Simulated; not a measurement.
# Ca₃PbO: zone-centre modes as displacements

Ca₃PbO (space group Pm3̄m, No. 221), a = 4.728 Å. Drawn are three of the zone-centre modes. The arrows give direction and relative size of each atom's displacement. Modes computed with LDA by linear response, at the computed lattice constants.

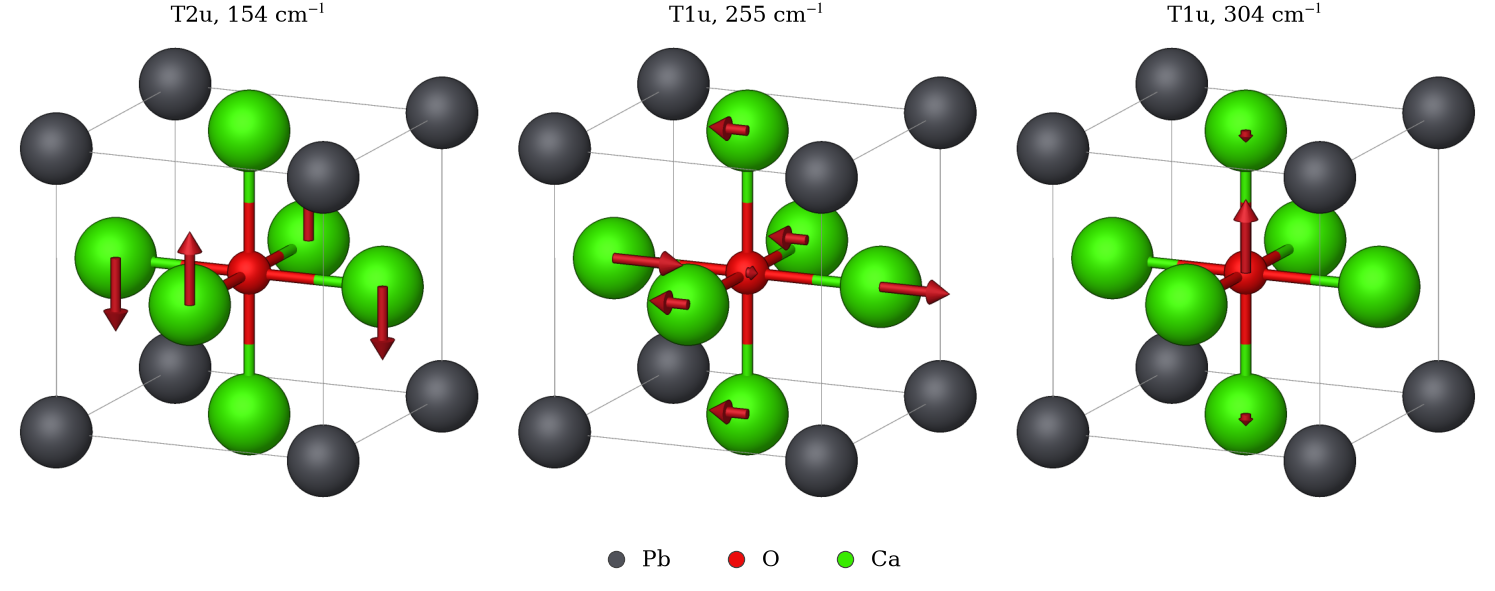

- The T2u mode at 154 cm⁻¹ is threefold, so the motion can also point elsewhere; in it the Pb atom and the O atom stay at rest and the Ca atoms move.
- The T1u mode at 255 cm⁻¹ is threefold, so the motion can also point elsewhere; in it only O and Ca atoms move.
- The T1u mode at 304 cm⁻¹ is threefold, so the motion can also point elsewhere; in it the Pb atom stays at rest and the O atom and the Ca atoms move.

Cost of the run (DFPT phonons, LDA, Ca3PbO, 5 atoms, k-mesh 8×8×8, cutoff 420 eV): 42 s of wall time on 4 threads of Arm Neoverse V2, shared host.
